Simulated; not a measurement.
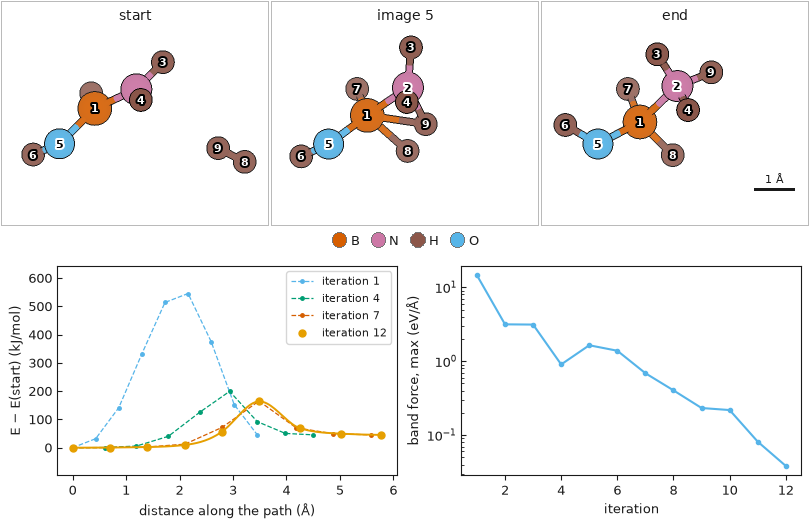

NEB run on BNH$_{6}$O, made up of BNH4O and H$_{2}$. Images are numbered from 0 (start) to 8 (end). The plot follows the band through its iterations. The picture is a ball-and-stick view, seen at a tilt.

The calculation used RKS PBE-D4/def2-SVP.

The input:
```yaml
crystal:
  periodic: [false, false, false]
  atoms:
    - { symbol: B, position_ang: [0.182629, -0.69867, 0.245715] }
    - { symbol: "N", position_ang: [0.060445, -0.167259, 1.547223] }
    - { symbol: H, position_ang: [-0.837653, -0.023896, 2.002889] }
    - { symbol: H, position_ang: [0.868909, 0.052609, 2.130643] }
    - { symbol: O, position_ang: [1.443902, -0.903062, -0.27034] }
    - { symbol: H, position_ang: [1.404284, -1.257759, -1.172695] }
    - { symbol: H, position_ang: [-0.828979, -0.962951, -0.388727] }
    - { symbol: H, position_ang: [-0.546934, 3.158083, 1.166848] }
    - { symbol: H, position_ang: [-0.374904, 2.406506, 1.168944] }
basis:
  gaussian: { orbitals: def2-SVP }
hamiltonian:
  xc: pbe
  dispersion: d4
neb:
  order_check: false
  images: 7
  f_tol: 0.05
  max_iterations: 60
  initial_path: linear
  final_atoms:
    - { symbol: B, position_ang: [0.16086392, 0.38460818, 0.00588008] }
    - { symbol: "N", position_ang: [-0.12183227, 0.34331678, 1.68772051] }
    - { symbol: H, position_ang: [-0.37710595, -0.59662837, 2.02568895] }
    - { symbol: H, position_ang: [0.74579079, 0.61705468, 2.17219945] }
    - { symbol: O, position_ang: [1.31577455, -0.43739703, -0.21693471] }
    - { symbol: H, position_ang: [1.0542261, -1.2924273, -0.59206151] }
    - { symbol: H, position_ang: [-0.91933801, -0.00833353, -0.4634575] }
    - { symbol: H, position_ang: [0.37902431, 1.5931552, -0.15286346] }
    - { symbol: H, position_ang: [-0.86570443, 1.00025239, 1.9643282] }
```

Run as
```bash
dft run input.yaml --threads 2 --pin off --max-ram 3072MiB --backend cpu --events-out ev --progress --plain --runs-dir out
```

How did the profile develop, and is the result final?

The run is converged, with reservations. The band converged in 12 iterations. The largest component of the band force went from 15 to 0.038 eV/Å. The climbing image converged on the top of the path. Its curvatures weren't checked. The straight starting path can push atoms close together and costs iterations. The first iteration put the highest image at 545.4 kJ/mol. Forward barrier 163.7 kJ/mol, backward barrier 118.3 kJ/mol, with image 5 at the top; the reaction energy is +45.5 kJ/mol.

Limits of the set-up: the start holds two separate molecules, 2.6 Å apart at their closest, whose relative position is a soft coordinate.

The PBE-D4/def2-SVP path search behind this (9 atoms in its input) took 75 s on 2 threads of Arm Neoverse V1, with a peak memory of 0.14 GiB. The host was shared with other jobs. The program was a development build.
